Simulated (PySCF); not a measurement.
## Geometry relaxation of C5H10B2Cl2

System: C5H10B2Cl2.
Method: PBE0-D3(BJ)/def2-SVP geometry optimisation, gas phase (PySCF 2.14.0).

It belongs to a series of runs on one base structure; here: H on C replaced by BCl2.

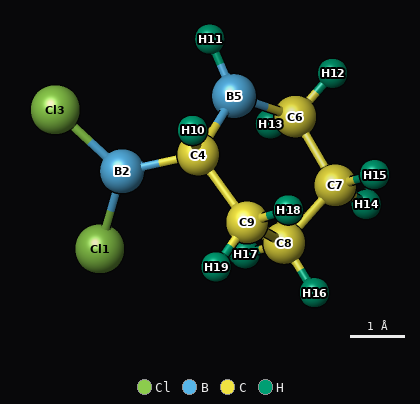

Fig. 1: The structure as given in the input (ball-and-stick view, seen at a tilt; atoms are numbered from 1 in the order of the input). Bond lengths as drawn: B–C 1.56 to 1.60 Å, B–Cl 1.72 Å, B–H 1.16 Å, C–C 1.50 to 1.57 Å and C–H 1.07 to 1.12 Å.

## Results in brief

| quantity | value |
| --- | --- |
| outcome | converged |
| total energy | −1165.702416 hartree |
| dipole moment | 1.71 D |
| point group | C1 |
| hardware | 1 CPU thread, shared host |
| wall time | 3.1 min |
| peak memory | 0.86 GiB |

## The input
```
{"job": {"xc": "PBE0", "basis": "def2-SVP", "d3": "d3bj", "grid": 1, "shake": 0.01, "kind": "geom"}, "charge": 0, "multiplicity": 1}
Cl     1.850130    -0.167440     2.497060
B      2.205740     0.073870     0.828540
Cl     3.712690     0.804880     0.452780
C      1.253120    -0.340320    -0.335930
B      0.598190     0.988270    -0.936830
C     -0.907070     1.350170    -0.663290
C     -1.785180     0.162740    -0.261890
C     -1.059610    -0.756420     0.706280
C      0.154290    -1.383190     0.081890
H      1.845100    -0.766410    -1.116390
H      1.288740     1.738240    -1.491780
H     -1.357000     1.889680    -1.482920
H     -0.912460     2.071490     0.161480
H     -2.738380     0.530390     0.194960
H     -2.068150    -0.411120    -1.157160
H     -1.754420    -1.542110     1.036370
H     -0.774620    -0.190800     1.596060
H     -0.167620    -1.911860    -0.833830
H      0.585790    -2.133010     0.745350
```

The first line tells a small driver script what to run in PySCF; the rest is the geometry in Å.

Command:
```bash
OMP_NUM_THREADS=1 python <driver script> task.json out
```

## The program's output
```
step   0  E = -1165.69410721  max force = 0.041721
step   1  E = -1165.70176999  max force = 0.009192
step   2  E = -1165.70234647  max force = 0.002644
step   3  E = -1165.70238316  max force = 0.001009
step   4  E = -1165.70241099  max force = 0.000655
step   5  E = -1165.70241628  max force = 0.000397
optimisation converged
```

## Trajectory as extended XYZ (Å, eV, eV/Å), 6 frames, from step=0 to step=5
```
19
Properties=species:S:1:pos:R:3:forces:R:3 step=0 energy=-31720.15233
Cl    1.8501   -0.1674    2.4971   -0.2996  -0.1667   0.8737
B     2.2057    0.0739    0.8285   -0.4178  -0.2190  -0.9292
Cl    3.7127    0.8049    0.4528    1.0862   0.5583  -0.2482
C     1.2531   -0.3403   -0.3359   -2.1454  -0.0100   1.1436
B     0.5982    0.9883   -0.9368   -0.4996  -0.7429   1.0596
C    -0.9071    1.3502   -0.6633    0.1593  -1.0309   0.0475
C    -1.7852    0.1627   -0.2619   -0.3611   0.3836   0.3979
C    -1.0596   -0.7564    0.7063   -0.6543  -0.0357  -0.1212
C     0.1543   -1.3832    0.0819    0.6514   0.4247  -0.6570
H     1.8451   -0.7664   -1.1164    1.0532  -0.2435  -0.9175
H     1.2887    1.7382   -1.4918    0.7758   0.8374  -0.7431
H    -1.3570    1.8897   -1.4829   -0.1922   0.5091  -0.6805
H    -0.9125    2.0715    0.1615    0.2630   0.3504   0.3435
H    -2.7384    0.5304    0.1950    0.3987  -0.2331  -0.2493
H    -2.0682   -0.4111   -1.1572   -0.0693  -0.0539  -0.0958
H    -1.7544   -1.5421    1.0364   -0.0030  -0.0988   0.1217
H    -0.7746   -0.1908    1.5961    0.0639   0.1402   0.3612
H    -0.1676   -1.9119   -0.8338    0.0617  -0.0776   0.0695
H     0.5858   -2.1330    0.7453    0.1291  -0.2917   0.2235
19
Properties=species:S:1:pos:R:3:forces:R:3 step=1 energy=-31720.36085
Cl    4.4359    0.7952    2.6660    0.1066   0.0694  -0.3078
B     4.7441    1.0561    0.9376    0.3240   0.1182   0.2871
Cl    6.2894    1.8315    0.5148   -0.4727  -0.2415   0.0904
C     3.6947    0.6415   -0.1328    0.2520  -0.1785  -0.1398
B     3.1274    1.9989   -0.6964   -0.0742   0.0214  -0.3053
C     1.6209    2.3533   -0.5015   -0.1210   0.1667  -0.0227
C     0.7004    1.2102   -0.0795   -0.0166  -0.0659  -0.0370
C     1.3800    0.2603    0.8964    0.0783   0.0361   0.0396
C     2.6261   -0.3803    0.2910   -0.0396  -0.0333   0.0772
H     4.3341    0.2566   -0.9654   -0.1182   0.1947   0.1680
H     3.8694    2.7744   -1.2682   -0.0413  -0.0632   0.1290
H     1.2084    2.9244   -1.3550    0.1128  -0.0441   0.0768
H     1.6681    3.1132    0.3140    0.0439  -0.0194  -0.0254
H    -0.2322    1.6028    0.3562   -0.0264  -0.0073  -0.0032
H     0.3996    0.6361   -0.9757   -0.0055   0.0391   0.0299
H     0.6781   -0.5272    1.2124   -0.0111  -0.0213  -0.0034
H     1.6600    0.8075    1.8152   -0.0100  -0.0261  -0.0184
H     2.3180   -0.9565   -0.5983    0.0209   0.0102  -0.0230
H     3.0465   -1.1169    0.9957   -0.0020   0.0448  -0.0122
19
Properties=species:S:1:pos:R:3:forces:R:3 step=2 energy=-31720.37653
Cl    4.4583    0.8071    2.6650   -0.0109   0.0012  -0.0943
B     4.7420    1.0587    0.9415    0.1244   0.0534   0.1360
Cl    6.2680    1.8281    0.5065   -0.1158  -0.0625  -0.0127
C     3.6956    0.6384   -0.1300    0.0371  -0.0169  -0.0151
B     3.1190    1.9899   -0.7053   -0.0002   0.0066  -0.0653
C     1.6173    2.3554   -0.5035   -0.0714   0.0061   0.0144
C     0.6959    1.2104   -0.0813    0.0219  -0.0048   0.0013
C     1.3796    0.2578    0.8930    0.0247   0.0146  -0.0036
C     2.6280   -0.3840    0.2933   -0.0234   0.0010  -0.0132
H     4.3391    0.2705   -0.9574   -0.0214   0.0407   0.0167
H     3.8658    2.7673   -1.2579    0.0059  -0.0064   0.0199
H     1.2161    2.9332   -1.3533    0.0114  -0.0103   0.0003
H     1.6784    3.1119    0.3131    0.0358  -0.0166   0.0010
H    -0.2371    1.6002    0.3577   -0.0022  -0.0070   0.0012
H     0.3917    0.6419   -0.9783   -0.0023   0.0006   0.0024
H     0.6780   -0.5317    1.2069   -0.0052  -0.0003  -0.0061
H     1.6575    0.8027    1.8129   -0.0056  -0.0033   0.0055
H     2.3275   -0.9614   -0.5981    0.0001  -0.0052   0.0017
H     3.0480   -1.1157    1.0016   -0.0032   0.0092   0.0100
19
Properties=species:S:1:pos:R:3:forces:R:3 step=3 energy=-31720.37753
Cl    4.4413    0.8067    2.6617    0.0519   0.0300   0.0043
B     4.7403    1.0641    0.9464   -0.0344  -0.0251  -0.0228
Cl    6.2575    1.8239    0.4905    0.0315   0.0098   0.0504
C     3.6973    0.6414   -0.1285   -0.0372   0.0141   0.0095
B     3.1177    1.9893   -0.7108   -0.0105  -0.0181   0.0325
C     1.6158    2.3537   -0.5040   -0.0217  -0.0161  -0.0212
C     0.6964    1.2082   -0.0802    0.0118   0.0167   0.0047
C     1.3824    0.2572    0.8931   -0.0038  -0.0020  -0.0025
C     2.6309   -0.3829    0.2940    0.0028   0.0059  -0.0273
H     4.3433    0.2800   -0.9540    0.0081  -0.0139  -0.0243
H     3.8663    2.7685   -1.2566    0.0057   0.0070  -0.0121
H     1.2149    2.9330   -1.3519   -0.0163   0.0065  -0.0064
H     1.6865    3.1076    0.3136    0.0181  -0.0039   0.0122
H    -0.2364    1.5956    0.3614   -0.0003   0.0035  -0.0030
H     0.3904    0.6402   -0.9766    0.0005  -0.0060  -0.0027
H     0.6812   -0.5333    1.2060   -0.0011   0.0003  -0.0025
H     1.6586    0.8017    1.8136   -0.0053  -0.0017   0.0016
H     2.3330   -0.9630   -0.5967   -0.0039  -0.0038   0.0062
H     3.0511   -1.1113    1.0054    0.0042  -0.0031   0.0032
19
Properties=species:S:1:pos:R:3:forces:R:3 step=4 energy=-31720.37829
Cl    4.4553    0.8162    2.6638   -0.0151  -0.0024   0.0149
B     4.7423    1.0652    0.9457   -0.0200  -0.0204  -0.0147
Cl    6.2635    1.8223    0.4993    0.0285   0.0154  -0.0157
C     3.6968    0.6422   -0.1289   -0.0030   0.0194   0.0262
B     3.1158    1.9892   -0.7115   -0.0073  -0.0062   0.0223
C     1.6135    2.3527   -0.5045   -0.0061  -0.0070  -0.0337
C     0.6950    1.2073   -0.0805    0.0019   0.0094   0.0028
C     1.3814    0.2563    0.8923   -0.0021  -0.0026   0.0034
C     2.6304   -0.3826    0.2930    0.0101   0.0007  -0.0042
H     4.3419    0.2805   -0.9556    0.0051  -0.0070  -0.0122
H     3.8640    2.7686   -1.2583    0.0010   0.0039  -0.0066
H     1.2107    2.9324   -1.3517   -0.0075   0.0050   0.0047
H     1.6871    3.1053    0.3141    0.0112  -0.0013   0.0104
H    -0.2377    1.5943    0.3615   -0.0015   0.0031  -0.0030
H     0.3889    0.6391   -0.9770    0.0008  -0.0034   0.0002
H     0.6803   -0.5346    1.2041    0.0012  -0.0018  -0.0013
H     1.6564    0.8004    1.8133   -0.0014  -0.0015   0.0024
H     2.3323   -0.9630   -0.5973    0.0016  -0.0015   0.0030
H     3.0508   -1.1109    1.0046    0.0027  -0.0018   0.0011
19
Properties=species:S:1:pos:R:3:forces:R:3 step=5 energy=-31720.37843
Cl    4.4532    0.8202    2.6635   -0.0032  -0.0002   0.0007
B     4.7429    1.0659    0.9447   -0.0037   0.0000  -0.0016
Cl    6.2649    1.8236    0.4972    0.0030  -0.0011  -0.0041
C     3.6971    0.6428   -0.1289    0.0055   0.0055   0.0103
B     3.1148    1.9891   -0.7111    0.0017   0.0049   0.0000
C     1.6125    2.3523   -0.5048   -0.0059  -0.0076  -0.0204
C     0.6948    1.2066   -0.0802    0.0010   0.0003   0.0037
C     1.3819    0.2555    0.8925   -0.0008   0.0018   0.0017
C     2.6317   -0.3826    0.2934    0.0000  -0.0009   0.0000
H     4.3417    0.2804   -0.9563   -0.0032   0.0036  -0.0035
H     3.8620    2.7689   -1.2591   -0.0001   0.0005  -0.0013
H     1.2084    2.9330   -1.3507   -0.0018   0.0019   0.0070
H     1.6874    3.1040    0.3150    0.0088  -0.0027   0.0064
H    -0.2380    1.5937    0.3616   -0.0006  -0.0009  -0.0010
H     0.3888    0.6382   -0.9766    0.0005  -0.0021   0.0009
H     0.6814   -0.5361    1.2040    0.0000  -0.0007  -0.0023
H     1.6563    0.7994    1.8139   -0.0014  -0.0015   0.0013
H     2.3340   -0.9634   -0.5967    0.0009  -0.0021   0.0008
H     3.0529   -1.1107    1.0049   -0.0009   0.0012   0.0014
```

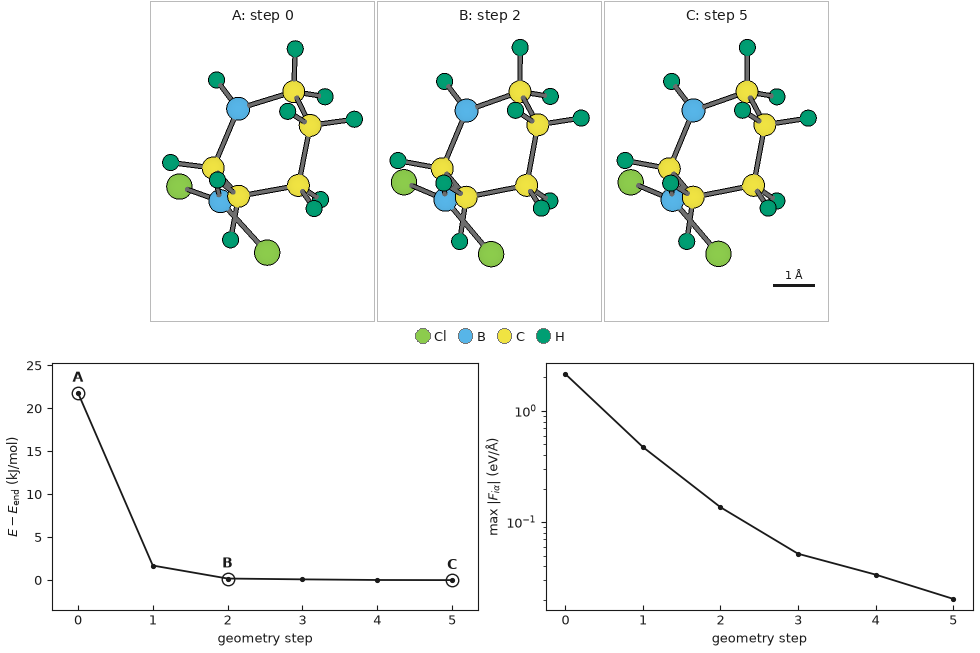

Fig. 2: Frames of the relaxation (ball-and-stick view, seen at a tilt) above the curves, on which the letters mark them (steps are counted from 0).

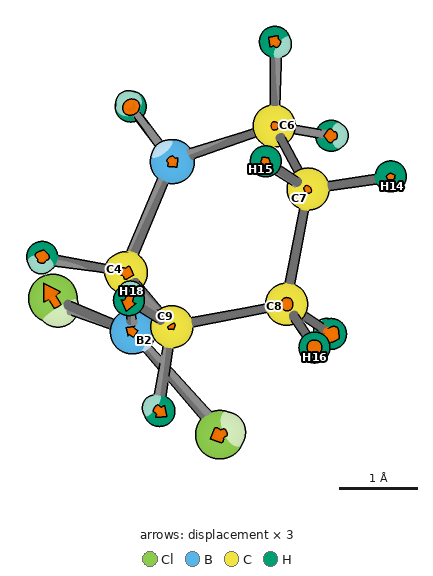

Fig. 3: Start (faint) and end (solid) with the displacements as orange arrows, magnified 3 times (ball-and-stick view, seen at a tilt). The two geometries are laid on each other by the best rigid fit. The largest move after the best rigid fit is that of Cl3, 0.12 Å. By element the largest moves are Cl 0.12 Å, H 0.10 Å, C 0.06 Å, B 0.06 Å. Distances before and after: B5–H11 1.161 → 1.211 Å, B2–Cl3 1.717 → 1.758 Å, C4–H10 1.068 → 1.110 Å, C4–C9 1.571 → 1.538 Å. Among the angles that change: B2–C4–H10 108.2° → 102.3°, B5–C6–H13 106.7° → 100.9°, C9–C4–H10 108.5° → 112.9°. The energy falls by 21.8 kJ/mol in 5 geometry steps. The largest force component goes from 2.1 to 0.02 eV/Å. (Atoms are counted from 1 in the order of the input.)

Hardware: one thread of Arm Neoverse N1. The machine was shared with other jobs.
